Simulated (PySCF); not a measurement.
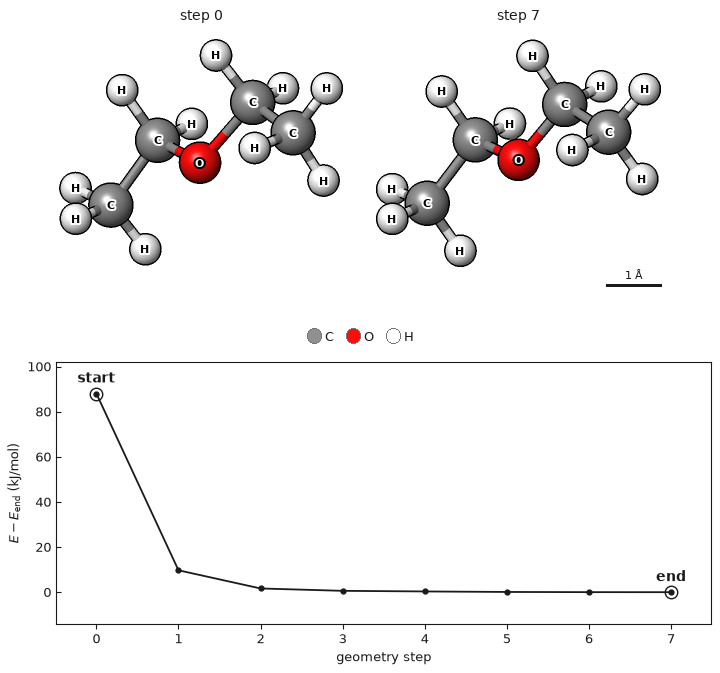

First and last geometry of a relaxation of C₄H₁₀O, with the history of the run. A ball-and-stick model, seen from a free direction.

The start comes from MMFF94s. Its atoms were then displaced at random by about 0.03 Å.

Computed with PBE0-D3(BJ)/def2-SVP geometry optimisation, gas phase in PySCF 2.14.0, density-fitted response routines. 

Q: What do the curves and the structures tell?

A: It converged. After 7 geometry steps the energy has fallen by 88.0 kJ/mol. The atom that moves furthest after the best rigid fit is a C atom (0.11 Å). Largest moves by element: C 0.11 Å, H 0.08 Å, O 0.07 Å. Near-neighbour distances that change, for instance: C–O 1.566 → 1.398 Å, C–H 1.200 → 1.100 Å, C–H 1.035 → 1.100 Å, C–C 1.447 → 1.509 Å. Among the angles between lasting bonds that change: O–C–H 102.1° → 110.4°, C–C–H 117.1° → 110.4°, H–C–H 114.3° → 108.0°. Cost: 43 s on 1 thread of Intel(R) Xeon(R) Platinum 8259CL CPU @ 2.50GHz, with other jobs on the host.

```csv
step,"E − E(0), kJ/mol"
0,0.00
1,-78.33
2,-86.38
3,-87.43
4,-87.71
5,-87.93
6,-88.01
7,-88.03
```
